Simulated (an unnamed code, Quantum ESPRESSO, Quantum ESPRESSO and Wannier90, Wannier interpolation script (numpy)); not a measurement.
# Berry curvature and Hall response of 1 ML Co on Nb(001), 1 substrate layers

Aim: the intrinsic anomalous Hall and Nernst conductivities of 1 ML Co on Nb(001), 1 substrate layers, and how far they are converged.

Method: PBE, plane waves, spinors with spin–orbit coupling; Wannier interpolation, in Quantum ESPRESSO and Wannier90.

## Step 1: Set-up

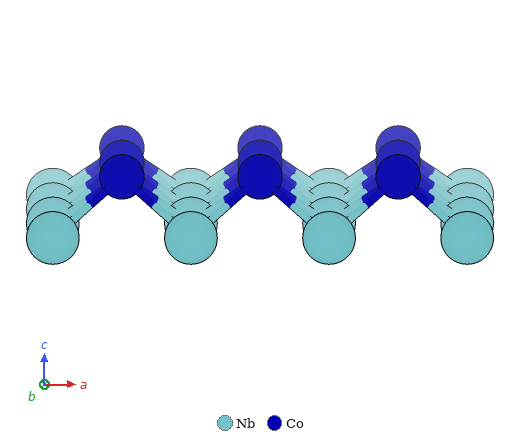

Start, viewed nearly edge on; niobium teal, cobalt blue. 3×3×1 cells are drawn. Some periodic images of atoms are drawn too.

The cell holds 2 atoms: 1 Nb and 1 Co. Cell: a = 3.328 Å, b = 3.328 Å, c = 15.305 Å, α = 90.0°, β = 90.0°, γ = 90.0°. pseudomorphic film on a typed substrate lattice, hard-sphere layer spacings, unrelaxed, 14 A of vacuum. Vacuum lies along c.

 

## Step 2: The state with spin–orbit coupling

Anomalous and spin Hall currents need spin–orbit coupling here, so the states are spinors from the start. The run fixes the density and the energy scale for the windows of the Wannier step. With the coupling on, the direction of the moments lowers the symmetry and decides which components may be finite.

Starting order: parallel moments, majority spin along (0.00, 0.00, 1.00).

Input file scf.in:

```
&control
  calculation = 'scf', prefix = 'w', outdir = './tmp', pseudo_dir = './pseudo'
/
&system
  ibrav = 0, nat = 2, ntyp = 2
  ecutwfc = 82
  occupations = 'smearing', smearing = 'fd', degauss = 0.003675
  nbnd = 55
  noncolin = .true., lspinorb = .true.
  starting_magnetization(2) = 0.176, angle1(2) = 0.0000, angle2(2) = 0.0000
/
&electrons
  conv_thr = 1e-09, mixing_beta = 0.4, mixing_mode = 'plain', electron_maxstep = 100
/
CELL_PARAMETERS angstrom
 3.32790000 0.00000000 0.00000000
 0.00000000 3.32790000 0.00000000
 0.00000000 0.00000000 15.30542900
ATOMIC_SPECIES
 Nb 1.0 Nb.upf
 Co 1.0 Co.upf
ATOMIC_POSITIONS crystal
 Nb 0.00000000 0.00000000 0.45735400
 Co 0.50000000 0.50000000 0.54264600
K_POINTS automatic
 6 6 1 0 0 0
```

The run is started by

```
$ OMP_NUM_THREADS=1 mpirun -n 2 pw.x -nk 2 -in scf.in > scf.out
```

The log of the run:

```text
[excerpt: banner, timings and solver notes left out]
Program PWSCF v.7.5 starts
     bravais-lattice index     =            0
     lattice parameter (alat)  =       6.2888  a.u.
     unit-cell volume          =    1143.8857 (a.u.)^3
     number of atoms/cell      =            2
     number of atomic types    =            2
     number of electrons       =        30.00
     number of Kohn-Sham states=           55
     kinetic-energy cutoff     =      82.0000  Ry
     charge density cutoff     =     328.0000  Ry
     scf convergence threshold =      1.0E-09
     mixing beta               =       0.4000
     number of iterations used =            8  plain     mixing
     Exchange-correlation= PBE
                           (   1   4   3   4   0   0   0)
     Noncollinear calculation with spin-orbit
     celldm(1)=   6.288820  celldm(2)=   0.000000  celldm(3)=   0.000000
     celldm(4)=   0.000000  celldm(5)=   0.000000  celldm(6)=   0.000000
     crystal axes: (cart. coord. in units of alat)
               a(1) = (   1.000000   0.000000   0.000000 )
               a(2) = (   0.000000   1.000000   0.000000 )
               a(3) = (   0.000000   0.000000   4.599125 )
     reciprocal axes: (cart. coord. in units 2 pi/alat)
               b(1) = (  1.000000  0.000000  0.000000 )
[... cut ...]
     estimated scf accuracy    <       0.00000008 Ry
     total magnetization       =    -0.00     0.00     2.04 Bohr mag/cell
     absolute magnetization    =     2.21 Bohr mag/cell
     iteration # 94     ecut=    82.00 Ry     beta= 0.40
     total energy              =    -430.33416966 Ry
     estimated scf accuracy    <       0.00000008 Ry
     total magnetization       =    -0.00    -0.00     2.04 Bohr mag/cell
     absolute magnetization    =     2.21 Bohr mag/cell
     iteration # 95     ecut=    82.00 Ry     beta= 0.40
     total energy              =    -430.33416980 Ry
     estimated scf accuracy    <       0.00000012 Ry
     total magnetization       =    -0.00     0.00     2.04 Bohr mag/cell
     absolute magnetization    =     2.21 Bohr mag/cell
     iteration # 96     ecut=    82.00 Ry     beta= 0.40
     total energy              =    -430.33417087 Ry
     estimated scf accuracy    <       0.00000013 Ry
     total magnetization       =    -0.00    -0.00     2.04 Bohr mag/cell
     absolute magnetization    =     2.21 Bohr mag/cell
     iteration # 97     ecut=    82.00 Ry     beta= 0.40
     total energy              =    -430.33417225 Ry
     estimated scf accuracy    <       0.00000009 Ry
     total magnetization       =    -0.00    -0.00     2.04 Bohr mag/cell
     absolute magnetization    =     2.21 Bohr mag/cell
     iteration # 98     ecut=    82.00 Ry     beta= 0.40
     iteration # 98     ecut=    82.00 Ry     beta= 0.40
```

Elapsed: 20 min, on 2 MPI ranks of Arm Neoverse V2, shared host.

The run was cut off at its time limit.

## Step 3: Results

| Item | Value |
| --- | --- |
| Hall conductivities | none obtained |

What this shows: The self-consistent run was stopped at its time limit, so no Wannier model was built.

[Logs and program files are shortened in this print: banners, set-up blocks, solver, clock and traceback lines can be left out without a mark of their own.]

[Logs are printed without paths, hosts, clocks, repeated set-up lines and the standing remarks that a program may print on its own settings, such as how far it seeks lower states.]

[Hosts, paths, dates, database ids (printed as entryN), source tags and the programs' standing remarks are cut or masked in the printed files.]

[Where a cell is said to come from a database of computed structures, the database is the Materials Project.]

[Lattice constants of own cells that a recipe calls measured were typed without a cited source.]
